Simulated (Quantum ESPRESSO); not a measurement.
**Relaxation of cell and atoms, with input and output: Ta (part 1 of 2)**

System: Ta (Im-3m, 1 atom in the cell).
Method: Kohn-Sham DFT of a periodic cell, LDA, PseudoDojo 0.4.1 SR LDA standard, no spin polarisation (Quantum ESPRESSO 7.5).

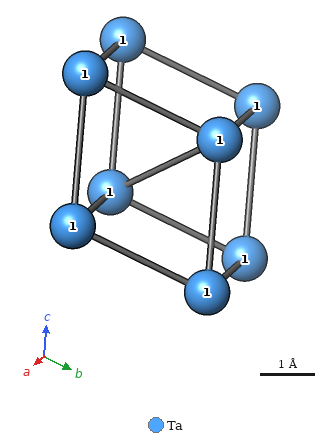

Fig. 1: The structure as given in the input (ball-and-stick view of the cell of the calculation, seen slightly off an axis; atoms are numbered from 1 in the order of the input). Near neighbours in the crystal (not all of them lie inside the picture): Ta has 8 Ta at 2.86 Å.

Input:
```
&CONTROL
  calculation = 'vc-relax'
  prefix = 'pwscf'
  outdir = './tmp'
  pseudo_dir = './pseudo'
  tprnfor = .true.
  tstress = .true.
  disk_io = 'low'
  nstep = 40
  forc_conv_thr = 0.0004
  etot_conv_thr = 1d-05
/
&SYSTEM
  ibrav = 0
  nat = 1
  ntyp = 1
  ecutwfc = 58
  nbnd = 12
  occupations = 'smearing'
  smearing = 'gaussian'
  degauss = 0.00734986
/
&ELECTRONS
  conv_thr = 2d-10
  electron_maxstep = 120
  mixing_beta = 0.5
/
&IONS
  ion_dynamics = 'bfgs'
/
&CELL
  cell_dynamics = 'bfgs'
  press = 106
  press_conv_thr = 0.3
/
ATOMIC_SPECIES
Ta   180.9479 Ta.upf
CELL_PARAMETERS angstrom
  -1.6515000000    1.6515000000    1.6515000000
   1.6515000000   -1.6515000000    1.6515000000
   1.6515000000    1.6515000000   -1.6515000000
ATOMIC_POSITIONS crystal
Ta     0.0000000000    0.0000000000    0.0000000000
K_POINTS automatic
23 23 23 0 0 0
```

Launched with:
```bash
OMP_NUM_THREADS=1 pw.x -in pw.in > pw.out
```

Log:
```
This program is part of the open-source Quantum ESPRESSO suite
     for quantum simulation of materials; please cite
         "P. Giannozzi et al., J. Phys.:Condens. Matter 21 395502 (2009);
         "P. Giannozzi et al., J. Phys.:Condens. Matter 29 465901 (2017);
         "P. Giannozzi et al., J. Chem. Phys. 152 154105 (2020);
          URL
     in publications or presentations arising from this work. More details at

     Message from routine setup:
     using ibrav=0 with symmetry is DISCOURAGED, use correct ibrav instead

     G-vector sticks info
     --------------------
     sticks:   dense  smooth     PW     G-vecs:    dense   smooth      PW
     Sum         507     507    169                 7155     7155    1409

     Using Slab Decomposition

     bravais-lattice index     =            0
     lattice parameter (alat)  =       5.4055  a.u.
     unit-cell volume          =     121.5885 (a.u.)^3
     number of atoms/cell      =            1
     number of atomic types    =            1
     number of electrons       =        13.00
     number of Kohn-Sham states=           12
     kinetic-energy cutoff     =      58.0000  Ry
     charge density cutoff     =     232.0000  Ry
     scf convergence threshold =      2.0E-10
     mixing beta               =       0.5000
     number of iterations used =            8  plain     mixing
     energy convergence thresh.=      1.0E-05
     force convergence thresh. =      4.0E-04
     press convergence thresh. =      3.0E-01
     Exchange-correlation= SLA  PW   NOGX NOGC
                           (   1   4   0   0   0   0   0)
     nstep                     =           40

     celldm(1)=   5.405527  celldm(2)=   0.000000  celldm(3)=   0.000000
     celldm(4)=   0.000000  celldm(5)=   0.000000  celldm(6)=   0.000000

     crystal axes: (cart. coord. in units of alat)
               a(1) = (  -0.577350   0.577350   0.577350 )
               a(2) = (   0.577350  -0.577350   0.577350 )
               a(3) = (   0.577350   0.577350  -0.577350 )

     reciprocal axes: (cart. coord. in units 2 pi/alat)
               b(1) = ( -0.000000  0.866025  0.866025 )
               b(2) = (  0.866025 -0.000000  0.866025 )
               b(3) = (  0.866025  0.866025  0.000000 )

     PseudoPot. # 1 for Ta read from file:
     Ta.upf
     Pseudo is Norm-conserving + core correction, Zval = 13.0
     Generated using ONCVPSP code by D. R. Hamann
     Using radial grid of 1432 points,  8 beta functions with:
                l(1) =   0
                l(2) =   0
                l(3) =   1
                l(4) =   1
                l(5) =   2
                l(6) =   2
                l(7) =   3
                l(8) =   3

     atomic species   valence    mass     pseudopotential
     Ta               13.00   180.94790     Ta( 1.00)

     48 Sym. Ops., with inversion, found

   Cartesian axes

     site n.     atom                  positions (alat units)
         1        Ta     tau(   1) = (   0.0000000   0.0000000   0.0000000  )

     number of k points=   364  Gaussian smearing, width (Ry)=  0.0073

     Number of k-points >= 100: set verbosity='high' to print them.

     Dense  grid:     7155 G-vectors     FFT dimensions: (  27,  27,  27)

     Initial potential from superposition of free atoms

     starting charge      12.9993, renormalised to      13.0000
     Starting wfcs are   10 randomized atomic wfcs +    2 random wfcs

     Self-consistent Calculation

     iteration #  1     ecut=    58.00 Ry     beta= 0.50
     Davidson diagonalization with overlap
     ethr =  1.00E-02,  avg # of iterations =  3.5

     Threshold (ethr) on eigenvalues was too large:
     Diagonalizing with lowered threshold

     Davidson diagonalization with overlap
     ethr =  1.66E-04,  avg # of iterations =  2.3

     total energy              =    -130.32387351 Ry
     estimated scf accuracy    <       0.02250163 Ry

     iteration #  2     ecut=    58.00 Ry     beta= 0.50
     Davidson diagonalization with overlap
     ethr =  1.73E-04,  avg # of iterations =  1.9

     total energy              =    -130.32575776 Ry
     estimated scf accuracy    <       0.00149315 Ry

     iteration #  3     ecut=    58.00 Ry     beta= 0.50
     Davidson diagonalization with overlap
     ethr =  1.15E-05,  avg # of iterations =  2.7

     total energy              =    -130.32590807 Ry
     estimated scf accuracy    <       0.00010313 Ry

     iteration #  4     ecut=    58.00 Ry     beta= 0.50
     Davidson diagonalization with overlap
     ethr =  7.93E-07,  avg # of iterations =  1.8

     total energy              =    -130.32591205 Ry
     estimated scf accuracy    <       0.00000129 Ry

     iteration #  5     ecut=    58.00 Ry     beta= 0.50
     Davidson diagonalization with overlap
     ethr =  9.92E-09,  avg # of iterations =  2.0

     total energy              =    -130.32591245 Ry
     estimated scf accuracy    <       0.00000006 Ry

     iteration #  6     ecut=    58.00 Ry     beta= 0.50
     Davidson diagonalization with overlap
     ethr =  4.65E-10,  avg # of iterations =  1.6

     total energy              =    -130.32591245 Ry
     estimated scf accuracy    <          6.1E-10 Ry

     iteration #  7     ecut=    58.00 Ry     beta= 0.50
     Davidson diagonalization with overlap
     ethr =  4.73E-12,  avg # of iterations =  2.0

     End of self-consistent calculation

     Number of k-points >= 100: set verbosity='high' to print the bands.

     the Fermi energy is    18.0681 ev

!    total energy              =    -130.32591245 Ry
     estimated scf accuracy    <          4.3E-11 Ry
     smearing contrib. (-TS)   =      -0.00045416 Ry
     internal energy E=F+TS    =    -130.32545829 Ry

     The total energy is F=E-TS. E is the sum of the following terms:
     one-electron contribution =     -17.10252335 Ry
     hartree contribution      =      14.69776259 Ry
     xc contribution           =     -29.38600184 Ry
     ewald contribution        =     -98.53469569 Ry

     convergence has been achieved in   7 iterations

     Forces acting on atoms (cartesian axes, Ry/au):

     atom    1 type  1   force =     0.00000000    0.00000000    0.00000000

     Total force =     0.000000     Total SCF correction =     0.000000

     Computing stress (Cartesian axis) and pressure

          total   stress  (Ry/bohr**3)                   (kbar)     P=     -102.20
  -0.00069475  -0.00000000  -0.00000000         -102.20       -0.00       -0.00
  -0.00000000  -0.00069475   0.00000000           -0.00     -102.20        0.00
  -0.00000000  -0.00000000  -0.00069475           -0.00       -0.00     -102.20

     BFGS Geometry Optimization
     Energy error            =      2.0E-02 Ry
     Gradient error          =      0.0E+00 Ry/Bohr
     Cell gradient error     =      2.1E+02 kbar

     number of scf cycles    =   1
     number of bfgs steps    =   0

     enthalpy           new  =    -130.2382990530 Ry

     new trust radius        =       0.0780320521 bohr
     new conv_thr            =       0.0000000002 Ry

     new unit-cell volume =    109.13318 a.u.^3 (    16.17187 Ang^3 )
     density =     18.57986 g/cm^3

CELL_PARAMETERS (angstrom)
  -1.593064677   1.593064677   1.593064677
   1.593064677  -1.593064677   1.593064677
   1.593064677   1.593064677  -1.593064677

ATOMIC_POSITIONS (crystal)
Ta               0.0000000000        0.0000000000        0.0000000000

     NEW-OLD atomic charge density approx. for the potential
     New effective cutoffs (rho, wfc):  248.30   62.33

     Self-consistent Calculation

     iteration #  1     ecut=    58.00 Ry     beta= 0.50
     Davidson diagonalization with overlap
     ethr =  1.00E-06,  avg # of iterations =  6.5

     total energy              =    -130.32534803 Ry
     estimated scf accuracy    <       0.00045248 Ry

     iteration #  2     ecut=    58.00 Ry     beta= 0.50
     Davidson diagonalization with overlap
     ethr =  3.48E-06,  avg # of iterations =  1.9

     total energy              =    -130.32537683 Ry
     estimated scf accuracy    <       0.00003354 Ry

     iteration #  3     ecut=    58.00 Ry     beta= 0.50
     Davidson diagonalization with overlap
     ethr =  2.58E-07,  avg # of iterations =  1.9

     total energy              =    -130.32537958 Ry
     estimated scf accuracy    <       0.00000161 Ry

     iteration #  4     ecut=    58.00 Ry     beta= 0.50
     Davidson diagonalization with overlap
     ethr =  1.23E-08,  avg # of iterations =  1.0

     total energy              =    -130.32537968 Ry
     estimated scf accuracy    <          6.5E-09 Ry

     iteration #  5     ecut=    58.00 Ry     beta= 0.50
     Davidson diagonalization with overlap
     ethr =  4.96E-11,  avg # of iterations =  2.3

     total energy              =    -130.32537969 Ry
     estimated scf accuracy    <          7.2E-10 Ry

     iteration #  6     ecut=    58.00 Ry     beta= 0.50
     Davidson diagonalization with overlap
     ethr =  5.51E-12,  avg # of iterations =  2.0

     End of self-consistent calculation

     Number of k-points >= 100: set verbosity='high' to print the bands.

     the Fermi energy is    20.4462 ev

!    total energy              =    -130.32537969 Ry
     estimated scf accuracy    <          5.6E-12 Ry
     smearing contrib. (-TS)   =      -0.00049370 Ry
     internal energy E=F+TS    =    -130.32488599 Ry

     The total energy is F=E-TS. E is the sum of the following terms:
     one-electron contribution =     -12.08721038 Ry
     hartree contribution      =      13.45033799 Ry
     xc contribution           =     -29.53895951 Ry
     ewald contribution        =    -102.14905408 Ry

     convergence has been achieved in   6 iterations

     Forces acting on atoms (cartesian axes, Ry/au):

     atom    1 type  1   force =     0.00000000    0.00000000    0.00000000

     Total force =     0.000000     Total SCF correction =     0.000000

     Computing stress (Cartesian axis) and pressure

          total   stress  (Ry/bohr**3)                   (kbar)     P=      132.59
   0.00090132   0.00000000   0.00000000          132.59        0.00        0.00
   0.00000000   0.00090132   0.00000000            0.00      132.59        0.00
   0.00000000   0.00000000   0.00090132            0.00        0.00      132.59

     Energy error            =      8.4E-03 Ry
     Gradient error          =      0.0E+00 Ry/Bohr
     Cell gradient error     =      2.7E+01 kbar

     number of scf cycles    =   2
     number of bfgs steps    =   1

     enthalpy           old  =    -130.2382990530 Ry
     enthalpy           new  =    -130.2467412256 Ry

     CASE: enthalpy          _new < enthalpy          _old

     new trust radius        =       0.0081397617 bohr
     new conv_thr            =            2.0E-12 Ry

     new unit-cell volume =    110.41366 a.u.^3 (    16.36162 Ang^3 )
     density =     18.36439 g/cm^3

CELL_PARAMETERS (angstrom)
  -1.599271033   1.599271033   1.599271033
   1.599271033  -1.599271033   1.599271033
   1.599271033   1.599271033  -1.599271033

ATOMIC_POSITIONS (crystal)
Ta               0.0000000000        0.0000000000        0.0000000000

     NEW-OLD atomic charge density approx. for the potential
     New effective cutoffs (rho, wfc):  246.37   61.85

     Self-consistent Calculation

     iteration #  1     ecut=    58.00 Ry     beta= 0.50
     Davidson diagonalization with overlap
     ethr =  1.00E-06,  avg # of iterations =  3.0

     Threshold (ethr) on eigenvalues was too large:
     Diagonalizing with lowered threshold

     Davidson diagonalization with overlap
     ethr =  4.21E-08,  avg # of iterations =  1.1

     total energy              =    -130.32640411 Ry
     estimated scf accuracy    <       0.00000537 Ry

     iteration #  2     ecut=    58.00 Ry     beta= 0.50
     Davidson diagonalization with overlap
     ethr =  4.13E-08,  avg # of iterations =  1.9

     total energy              =    -130.32640441 Ry
     estimated scf accuracy    <       0.00000044 Ry

     iteration #  3     ecut=    58.00 Ry     beta= 0.50
     Davidson diagonalization with overlap
     ethr =  3.41E-09,  avg # of iterations =  2.0

     total energy              =    -130.32640444 Ry
     estimated scf accuracy    <       0.00000002 Ry

     iteration #  4     ecut=    58.00 Ry     beta= 0.50
     Davidson diagonalization with overlap
     ethr =  1.67E-10,  avg # of iterations =  1.0

     total energy              =    -130.32640445 Ry
     estimated scf accuracy    <          8.2E-11 Ry

     iteration #  5     ecut=    58.00 Ry     beta= 0.50
     Davidson diagonalization with overlap
     ethr =  6.30E-13,  avg # of iterations =  2.8

     total energy              =    -130.32640445 Ry
     estimated scf accuracy    <          7.5E-12 Ry

     iteration #  6     ecut=    58.00 Ry     beta= 0.50
     Davidson diagonalization with overlap
     ethr =  1.00E-13,  avg # of iterations =  1.4

     End of self-consistent calculation

     Number of k-points >= 100: set verbosity='high' to print the bands.

     the Fermi energy is    20.1771 ev

!    total energy              =    -130.32640445 Ry
     estimated scf accuracy    <          7.4E-14 Ry
     smearing contrib. (-TS)   =      -0.00050270 Ry
     internal energy E=F+TS    =    -130.32590174 Ry
```

Cost: a run of the LDA cell relaxation behind this took 2.9 min of wall time on one thread of Intel Xeon Platinum 8375C (Ice Lake). The host was shared with other jobs, which can slow a run.
